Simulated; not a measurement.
# Single-point calculation, with input and output: RbZn

The run: single-point calculation of RbZn (F-43m, 8 atoms in the cell). Method and program: DFT PBE, scalar-relativistic, plane waves, PAW, no spin polarisation.

The structure was made by swapping elements on the sites of another compound; it need not be a known phase. It belongs to a series of runs on one base structure; here: zinc blende type (F-43m, No. 216); cell x4. Figures and captions count atoms from 1; the log counts them from 0 in places.

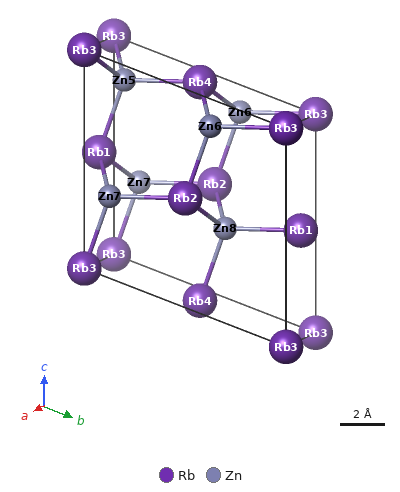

Figure 1. The input geometry (ball-and-stick view of the cell of the calculation, seen slightly off an axis; atoms are numbered from 1 in the order of the input).

**Input file**
```yaml
crystal:
  lattice:
    - [4.1178546621, 4.1178546621, 0.0]
    - [4.1178546621, -4.1178546621, 8.2357093241]
    - [4.1178546621, -4.1178546621, -8.2357093241]
  atoms:
    - { symbol: Rb, position: [0.5, 1.0, 0.5] }
    - { symbol: Rb, position: [0.0, 0.5, 0.5] }
    - { symbol: Rb, position: [0.0, 0.0, 1.0] }
    - { symbol: Rb, position: [0.5, 0.5, 0.0] }
    - { symbol: Zn, position: [0.5, 0.125, 0.875] }
    - { symbol: Zn, position: [0.0, 0.625, 0.875] }
    - { symbol: Zn, position: [0.0, 0.125, 0.375] }
    - { symbol: Zn, position: [0.5, 0.625, 0.375] }
basis:
  ecutwfc: 420
kpoints:
  mp_grid: { grid: [4, 4, 4] }
hamiltonian:
  xc: pbe
scf:
  occupations: { method: gaussian, width: 0.1 }
output:
  forces: true
  stress: true
  eigenvalues: true
```

Machine: 1 thread of Intel Xeon (Sapphire Rapids), 192 GiB of memory available, shared host.

Launched with:
```bash
dft run input.yaml --threads 1 --pin off --max-ram 2560MiB --backend cpu --events-out ev --progress --plain --runs-dir out
```

**Log**
```
Engine: dft, x86_64-unknown-linux-gnu
Pseudopotentials: kind: paw
Pseudopotential: Rb, paw, valence charge 9, recommended cutoff 420 eV (normal), Rb.paw
Pseudopotential: Zn, paw, valence charge 12, recommended cutoff 420 eV (normal), Zn.paw
Functional definition: PBE
  parameter kappa = 0.804
  parameter beta = 0.06672455060314922
  exchange = pbe_x(kappa = kappa, mu = beta*pi^2/3)
  correlation = pbe_c(beta = beta)
Crystal: 8 atoms, lattice volume = 558.603 Å³
Basis set: ecut = 420 eV, 11023 PW (Γ), exchange–correlation on 80×144×144 points (8 copies of the dense FFT grid, shifted against one another)
Bands: 51, of which v1, the nominal top of the filled ones, is band 42 counted from 1 (41 counted from 0)
Symmetry: 16 space group operations
Space group: F-43m (ITA 216), of the structure as read, at distance tolerance 8.2e-5 Å
k-points: 21 of 64 (time reversal used)
Non-local potential: Rb, projectors of the file, l = 0: 3, l = 1: 2, l = 2: 2
Non-local potential: Zn, projectors of the file, l = 0: 2, l = 1: 2, l = 2: 3, l = 3: 1
PAW form: soft (Blöchl's): semilocal exchange-correlation on the pseudo side does not see the compensation charge
PAW one-centre angular grid: Rb, 110 points (default); XC on 64 Gauss nodes
PAW one-centre angular grid: Zn, 590 points (default); XC on 64 Gauss nodes
Initial density: superposition of atomic densities (neutral atoms: chi_scale 0, normalization atom), corrected by the library's trained network
Initial wavefunctions: pseudopotential atomic-orbital guess
Functional: x = pbe(κ = 0.804, μ = 0.2195149727645171), c = pbe(β = 0.06672455060314922)
SCF iter   1: F=—  HF=-26341.548911 eV  |F-HF|=—  |Δ(HF+E_count)|=         —  Δρ=1.22e-3  dr2=1.15e-2  ethr=1.77e-3  ⟨swp⟩=12.8  Hψ=5021  notcnv=0
preconditioner: auto → LDOS  [metal: Δε(μ)=0.034 eV  Ē_g=9.250 eV  σ=0.100 eV  W_gap=0.19  n_scr=80 (ndim 8)  ℏωp=13.7 eV  f_vac=0.180  D(μ)=20.08/eV (n_scr^D=170)  β→1.0]
SCF iter   2: F=—  HF=-26341.556977 eV  |F-HF|=—  |Δ(HF+E_count)|=   8.07e-3  Δρ=2.21e-3  dr2=1.67e-2  ethr=1.36e-5  ⟨swp⟩=2.3  Hψ=2155  notcnv=0  defer=3
SCF iter   3: F=—  HF=-26341.550446 eV  |F-HF|=—  |Δ(HF+E_count)|=   6.53e-3  Δρ=7.27e-4  dr2=1.83e-3  ethr=1.36e-5  ⟨swp⟩=2.0  Hψ=1595  notcnv=0  defer=3
SCF iter   4: F=—  HF=-26341.549739 eV  |F-HF|=—  |Δ(HF+E_count)|=   7.07e-4  Δρ=1.17e-4  dr2=1.11e-4  ethr=2.18e-6  ⟨swp⟩=2.0  Hψ=1791  notcnv=0  defer=3
SCF iter   5: F=—  HF=-26341.549846 eV  |F-HF|=—  |Δ(HF+E_count)|=   1.07e-4  Δρ=3.44e-5  dr2=1.35e-5  ethr=1.33e-7  ⟨swp⟩=2.0  Hψ=1613  notcnv=0  defer=3
SCF iter   6: F=—  HF=-26341.549983 eV  |F-HF|=—  |Δ(HF+E_count)|=   1.37e-4  Δρ=1.40e-5  dr2=2.81e-6  ethr=1.61e-8  ⟨swp⟩=3.3  Hψ=2032  notcnv=0  defer=3
SCF iter   7: F=—  HF=-26341.549984 eV  |F-HF|=—  |Δ(HF+E_count)|=   1.04e-6  Δρ=7.74e-6  dr2=1.13e-6  ethr=3.35e-9  ⟨swp⟩=2.2  Hψ=1749  notcnv=0  defer=3
SCF iter   8: F=—  HF=-26341.549985 eV  |F-HF|=—  |Δ(HF+E_count)|=   4.42e-7  Δρ=3.93e-6  dr2=1.78e-7  ethr=1.35e-9  ⟨swp⟩=2.5  Hψ=1773  notcnv=0  defer=3
SCF iter   9: F=-26341.549985 eV  HF=-26341.549985 eV  |F-HF|=2.08e-8  |Δ(HF+E_count)|=   2.02e-8  Δρ=1.17e-6  dr2=1.03e-8  ethr=1.19e-10  ⟨swp⟩=9.9  Hψ=4608  notcnv=0
SCF 1 converged in 9 iterations: F = -26341.549985 eV  dr2 = 1.03e-8
  greatest PAW one-centre occupation: 0.984 electrons in one spin orbital (limit 2), on the Zn atom at site 7 (counted from 0), in its partial waves of l = 2
SCF converged after 9 iterations
Free energy (F): -26341.549985 eV
Harris-Foulkes:  -26341.549985 eV  (|F-HF|=2.08e-8)
Internal energy: -26341.449303 eV  (E = F + TS)
E sigma→0 (E₀):  -26341.499644 eV
Entropy (-TS):   -0.100681 eV (-12.585 meV/atom)
Fermi energy:    1.660237 eV
--- Per-component energies (eV) ---
  E_band       = -725.315138
  E_kinetic    = 1282.492090
  E_local      = -12745.585050  (includes V_loc(G=0)·N_el)
  E_nonlocal   = 3140.204852
  E_hartree    = 5027.947357
  E_xc         = -1059.795114
  E_vxc        = -738.699967  (∫ρ·V_xc dr)
  E_paw        = -17773.627942  (= ΣΔE_a)
  E_vpaw       = -1719.623784  (= ΣTr[D̂ρ^β])
  E_aug_tail   = -0.001488  (compensation charges beyond the density's cutoff)
  E_ewald      = -4213.084009
  E_smearing   = -0.100681  (= −TS)
  E_closure    = -0.000000  (closes the sum)
  Σ components = -26341.549985   (vs F -26341.549985, Δ=0.00e0)
--- Forces (eV/Å), atoms counted from 1 ---
  atom   1  Rb     0.00000000     0.00000000    -0.00061404
  atom   2  Rb     0.00000000     0.00000000    -0.00061404
  atom   3  Rb     0.00000000     0.00000000    -0.00061404
  atom   4  Rb     0.00000000     0.00000000    -0.00061404
  atom   5  Zn    -0.00000000    -0.00000000     0.00059550
  atom   6  Zn    -0.00000000     0.00000000     0.00059550
  atom   7  Zn    -0.00000000     0.00000000     0.00059550
  atom   8  Zn    -0.00000000    -0.00000000     0.00059550
  max |Σ_I F_I| component: 7.41e-5 eV/Å
--- Stress (GPa, compression-positive) ---
        0.009059      -0.015993       0.000000
       -0.015993       0.009059      -0.000000
       -0.000000      -0.000000      -0.002786
  P = ⅓ Tr σ = 0.0051 GPa (0.051 kbar)
--- Band table (eV; the first three rows and the last of 21) ---
  k-point 0: bands = ["-26.9610", "-26.9605", "-26.9605", "-26.9604", "-11.0818", "-11.0818", "-11.0807", "-11.0642", "-11.0641", "-11.0589", "-11.0589", "-11.0573", "-11.0573", "-11.0554", "-11.0553", "-11.0531", "-5.8576", "-5.8573", "-5.8573", "-5.8525", "-5.8524", "-5.8523", "-5.8521", "-5.8518", "-5.8518", "-5.8515", "-5.8515", "-5.8506", "-5.8505", "-5.8503", "-5.8503", "-5.8497", "-5.8488", "-5.8488", "-5.8487", "-5.8475", "-2.5358", "-2.0184", "-2.0184", "-1.8456", "1.3381", "1.3381", "1.4131", "3.0686", "3.0689", "3.0763", "3.0771", "3.0775", "3.1426", "3.1426", "3.1438"]
  k-point 1: bands = ["-26.9609", "-26.9606", "-26.9605", "-26.9604", "-11.0801", "-11.0788", "-11.0779", "-11.0652", "-11.0634", "-11.0598", "-11.0597", "-11.0588", "-11.0584", "-11.0568", "-11.0559", "-11.0541", "-5.8570", "-5.8568", "-5.8562", "-5.8538", "-5.8527", "-5.8524", "-5.8524", "-5.8520", "-5.8520", "-5.8519", "-5.8513", "-5.8513", "-5.8512", "-5.8500", "-5.8497", "-5.8490", "-5.8489", "-5.8486", "-5.8485", "-5.8476", "-2.4692", "-2.1054", "-1.9963", "-1.8746", "1.4309", "1.4876", "1.5031", "2.5067", "2.7230", "2.8358", "3.0770", "3.0947", "3.0956", "3.1296", "3.1421"]
  k-point 2: bands = ["-26.9608", "-26.9608", "-26.9604", "-26.9604", "-11.0773", "-11.0773", "-11.0683", "-11.0683", "-11.0647", "-11.0647", "-11.0615", "-11.0615", "-11.0571", "-11.0571", "-11.0555", "-11.0555", "-5.8560", "-5.8560", "-5.8545", "-5.8545", "-5.8538", "-5.8538", "-5.8524", "-5.8524", "-5.8523", "-5.8523", "-5.8519", "-5.8519", "-5.8503", "-5.8503", "-5.8491", "-5.8491", "-5.8486", "-5.8486", "-5.8479", "-5.8479", "-2.2973", "-2.2973", "-1.9388", "-1.9388", "1.5871", "1.5871", "1.8988", "1.8988", "2.5070", "2.5070", "3.1004", "3.1004", "3.1274", "3.1274", "3.1284"]
  k-point 20: bands = ["-26.9605", "-26.9605", "-26.9604", "-26.9604", "-11.0829", "-11.0829", "-11.0819", "-11.0819", "-11.0641", "-11.0641", "-11.0620", "-11.0620", "-11.0588", "-11.0588", "-11.0573", "-11.0573", "-5.8595", "-5.8595", "-5.8572", "-5.8572", "-5.8525", "-5.8525", "-5.8519", "-5.8519", "-5.8514", "-5.8514", "-5.8511", "-5.8511", "-5.8506", "-5.8506", "-5.8503", "-5.8503", "-5.8488", "-5.8488", "-5.8487", "-5.8487", "-2.0184", "-2.0184", "-1.8455", "-1.8455", "1.3380", "1.3380", "1.4126", "1.4126", "3.0679", "3.0679", "3.0681", "3.0681", "3.1426", "3.1426", "3.1435"]
```

**Key numbers**

- outcome: converged
- space group (tolerance 0.01 Å): F-43m (216)
- electrons treated: 84
- free energy: −26341.5500 eV
- Fermi energy: 1.660 eV
- gap on the k-point mesh: none (metallic)
- pressure: 0.01 GPa
- largest force (length of the vector): 0.001 eV/Å
- wall time: 47 s
- peak memory: 0.84 GiB
